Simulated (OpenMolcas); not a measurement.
**A workflow on AlSiH2OF (SMILES [F][Al]1[O][SiH2]1)**

Wanted: a series of 17 runs (HF/ANO-XS-MB, CASSCF(4,4)/ANO-XS-VDZ, PC-NEVPT2(4,4)/ANO-XS-VDZ, RASPT2(4,4)/ANO-XS-VDZ, CASPT2[IPEA 0](4,4)/ANO-XS-VDZ, MC-PDFT[tPBE](4,4)/ANO-XS-VDZ, CASPT2(4,4)/ANO-XS-VDZ, MC-PDFT[tOPBE](4,4)/ANO-XS-VDZ, and more) of AlFH2OSi. 

The calculation is run with OpenMolcas 26.06.

1 further run of the same task is left out (it didn't finish).

### 1 The structure to begin with

The species is AlSiH2OF (6 atoms), meant as a singlet with charge 0. SMILES: `[F][Al]1[O][SiH2]1`. The shape comes from GFN2-xTB, which is rough for such elements, and wasn't checked as a minimum.

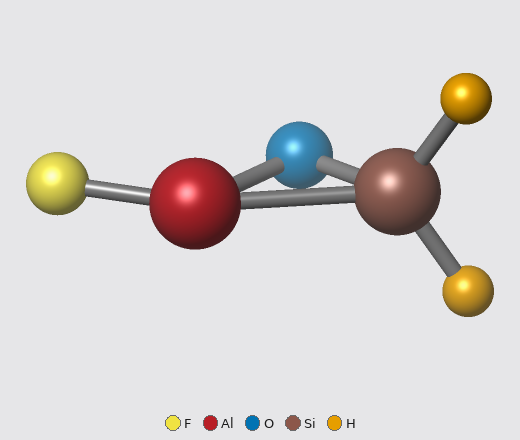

The structure, seen from a chosen angle (fluorine yellow, aluminium red, oxygen blue, silicon brown, hydrogen amber).

### 2 A single-point energy at HF/ANO-XS-MB (DKH2) (run 1)

mol.xyz reads:

```xyz
6

F      0.478740    -2.839960     0.781560
Al     0.608240    -1.219220     0.449330
O     -0.869500    -0.430240    -0.319790
Si    -0.045940     0.958590    -0.196310
H      0.408180     1.573830    -1.443340
H     -0.579730     1.957010     0.728550
```

step1.input reads:

```
* AlFH2OSi Hartree-Fock

&GATEWAY
  COORD=mol.xyz
  BASIS=ANO-XS-MB
  GROUP=NoSym

&SEWARD
  RELATIVISTIC=R02E00

&SCF
  PRORBITALS=0
```

The run is started by

```sh
$ export MOLCAS_MEM=1860
$ pymolcas step1.input > step1.log
```

Output (excerpt; [...] marks lines left out):

```text
--- Start Module: gateway ---
[...]
--- Stop Module: gateway /rc=_RC_ALL_IS_WELL_ ---
--- Start Module: seward ---
[...]
      Basis functions           30
--- Stop Module: seward /rc=_RC_ALL_IS_WELL_ ---
--- Start Module: scf ---
[...]
       Convergence after  10 Iterations
[...]
::    Total SCF energy                               -707.2888028337
[...]
      Total spin, S                                     0.0000000000
[...]
      Total electronic charge=   46.000000
      Total            charge=   -0.000000
[...]
      Dipole Moment (debye):
      Origin of the operator (angstrom)=    0.1103   -0.6889    0.1701
                   X=  3.0895E+00               Y=  2.3103E+00               Z=  6.5307E-01           Total=  3.9127E+00
      Quadrupole Moment (debye*angstrom):
[...]
--- Stop Module: scf /rc=_RC_ALL_IS_WELL_ ---
[...]
```

Wall time 1.8 s (1 thread of Arm Neoverse V1, shared host); peak memory 0.37 GiB.

### 3 The energy at CASSCF(4,4)/ANO-XS-VDZ (DKH2, RICD fitting) (run 2)

mol.xyz is that of step 2.

step2.input reads:

```
&GATEWAY
  Coord=mol.xyz
  Basis=ANO-XS-MB
  Group=NoSym

&SEWARD
  Relativistic=R02E00

&RASSCF
  FileOrb=$CurrDir/step1.ScfOrb
  Spin=1
  Nactel=4 0 0
  Inactive=21
  Ras2=4
  OrbListing=Nothing
>>> COPY $Project.RunFile RUNFIL1
>>> COPY $Project.RasOrb INPORB

&GATEWAY
  Coord=mol.xyz
  Basis=ANO-XS-VDZ
  Group=NoSym
  RICD

&SEWARD
  Relativistic=R02E00
>>> COPY $Project.RunFile RUNFIL2

&EXPBAS

&RASSCF
  FileOrb=$Project.ExpOrb
  Spin=1
  Nactel=4 0 0
  Inactive=21
  Ras2=4
  OrbListing=Nothing
```

The run is started by

```sh
$ export MOLCAS_MEM=1860
$ pymolcas step2.input > step2.log
```

Output (excerpt; [...] marks lines left out):

```text
--- Start Module: gateway ---
[...]
--- Stop Module: gateway /rc=_RC_ALL_IS_WELL_ ---
[...]
      Basis functions           30
[...]
      Number of active orbitals                  4
[...]
      Spin quantum number                      0.0
[...]
      Active orbitals                            4
[...]
      Number of CSFs                            20
[...]
      Number of root(s) required                 1
[...]
      Convergence after 36 iterations
[...]
      printout of CI-coefficients larger than  0.05 for root  1
      energy=    -707.318878
      conf/sym  1111     Coeff  Weight
             1  2200  -0.97213 0.94504
             6  2020   0.20914 0.04374
            14  0202   0.09373 0.00879
      Natural orbitals and occupation numbers for root  1
      sym 1:   1.979014   1.910156   0.089855   0.020975
      ************************************************************************************************************************
      *                                                    Final results                                                     *
[...]
::    RASSCF root number  1 Total energy:   -707.31887770
[...]
      Basis functions           48
[...]
--- Start Module: expbas ---
[...]
--- Stop Module: expbas /rc=_RC_ALL_IS_WELL_ ---
--- Start Module: rasscf ---
[...]
      Convergence after 22 iterations
[...]
      Natural orbitals and occupation numbers for root  1
      sym 1:   1.981812   1.918752   0.081216   0.018220
      ************************************************************************************************************************
      *                                                    Final results                                                     *
[...]
::    RASSCF root number  1 Total energy:   -707.45691159
[...]
      Total electronic charge=   46.000000
      Total            charge=   -0.000000
[...]
      Dipole Moment (debye):
      Origin of the operator (angstrom)=    0.1103   -0.6889    0.1701
                   X=  2.8658E+00               Y=  2.9516E+00               Z=  4.8115E-01           Total=  4.1420E+00
      Quadrupole Moment (debye*angstrom):
[...]
--- Stop Module: rasscf /rc=_RC_ALL_IS_WELL_ ---
[...]
```

Wall time 5.4 s (1 thread of Arm Neoverse V1, shared host); peak memory 0.37 GiB.

Runs 3 to 11 aren't shown in full; the table further down has their settings and results.

### 4 Energy and gradient at CASSCF(4,4)/ANO-XS-VDZ (DKH2, RICD fitting, root 1) (run 12)

mol.xyz is that of step 3.

step12.inp reads:

```
* AlFH2OSi CASSCF

&GATEWAY
  Coord = mol.xyz
  Basis = ANO-XS-VDZ
  Group = NoSym
  RICD

&SEWARD
  Relativistic = R02E00

&RASSCF
  FileOrb = $CurrDir/step2.RasOrb
  Spin = 1
  Nactel = 4 0 0
  Inactive = 21
  Ras2 = 4
  OrbListing = Nothing

&ALASKA
```

The run is started by

```sh
$ export MOLCAS_MEM=1860
$ pymolcas step12.inp > step12.log
```

Output (excerpt; [...] marks lines left out):

```text
[...]
      Basis functions           48
[...]
      Number of active orbitals                  4
[...]
      Spin quantum number                      0.0
[...]
      Active orbitals                            4
[...]
      Number of CSFs                            20
[...]
      Number of root(s) required                 1
[...]
      Convergence after  4 iterations
[...]
      printout of CI-coefficients larger than  0.05 for root  1
      energy=    -707.456912
      conf/sym  1111     Coeff  Weight
             1  2200  -0.97501 0.95065
             6  2020   0.19861 0.03945
            14  0202   0.08530 0.00728
      Natural orbitals and occupation numbers for root  1
      sym 1:   1.981812   1.918754   0.081215   0.018220
      ************************************************************************************************************************
      *                                                    Final results                                                     *
[...]
::    RASSCF root number  1 Total energy:   -707.45691159
[...]
      Total electronic charge=   46.000000
      Total            charge=   -0.000000
[...]
      Dipole Moment (debye):
      Origin of the operator (angstrom)=    0.1103   -0.6889    0.1701
                   X=  2.8658E+00               Y=  2.9515E+00               Z=  4.8119E-01           Total=  4.1420E+00
      Quadrupole Moment (debye*angstrom):
[...]
 *              Molecular gradients               *
 **************************************************
  Irreducible representation: a
 ------------------------------------------------------------------------------------------
                              X                       Y                       Z
 ------------------------------------------------------------------------------------------
  F1               -3.33284551898028E-03    1.72045290135756E-02   -4.64389582073821E-03
  AL2               2.10923645324730E-02   -6.72210957016151E-03    9.32985587435109E-03
  O3                1.51158420742075E-02    7.72982737616887E-02   -5.77332042319068E-03
  SI4              -2.76237315956922E-02   -7.92337522246171E-02    2.38105359681851E-03
  H5               -3.30441587922303E-03   -3.84242885328168E-03    1.72371424670814E-03
  H6               -1.94721361275918E-03   -4.70451212709921E-03   -3.01740747392731E-03
 ------------------------------------------------------------------------------------------
[...]
```

Wall time 2.4 s (1 thread of Arm Neoverse V1, shared host).

Runs 13 to 16 aren't shown in full; the table further down has their settings and results.

(Part 1 of 2 ends here.)
